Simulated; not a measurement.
# States layer by layer in Mg/Cu(100)

The density of states of Mg/Cu(100), projected onto the atoms of each layer (PBE, 6 × 6 k-points in the plane). Symbols along the top name the layers, the dashed line is the Fermi level. The brightest or darkest 1 % of values share one colour.

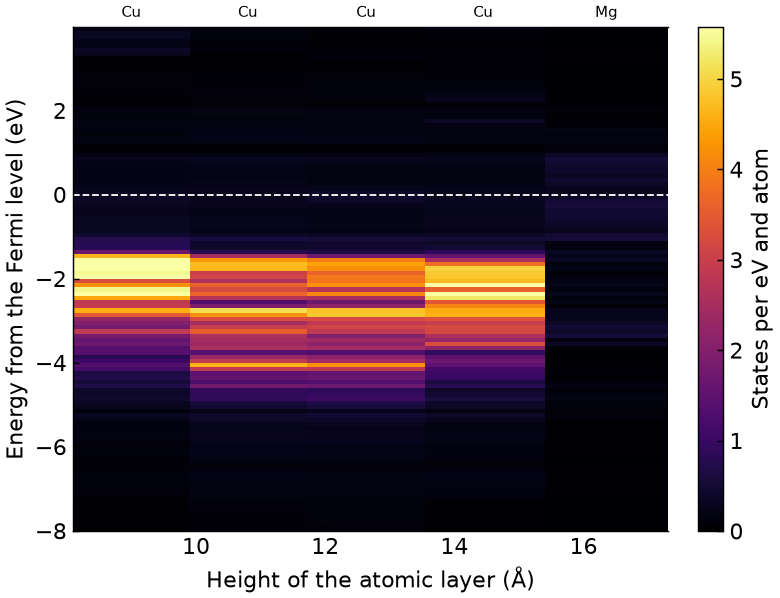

Within 1 eV of the Fermi level the Mg layer at 16.4 Å (one atom a cell, where full layers have four) has the most states, 0.42 per eV and atom, and the Cu layers at 10.8, 12.6 and 14.4 Å the fewest, 0.25. There is one Mg atom to 26.1 Å² of surface. Mg sits on the upper face alone, in hollows; whether it would rather sit elsewhere isn't told here. The lower face is bare.

Unless a measurement is named, the values are calculated.

Cost of the run (relaxation of atoms and DOS, PBE, MgCu16, 17 atoms, k-mesh 6×6×1, cutoff 420 eV): 4.2 min of wall time on 4 threads of Arm Neoverse V1, shared host.
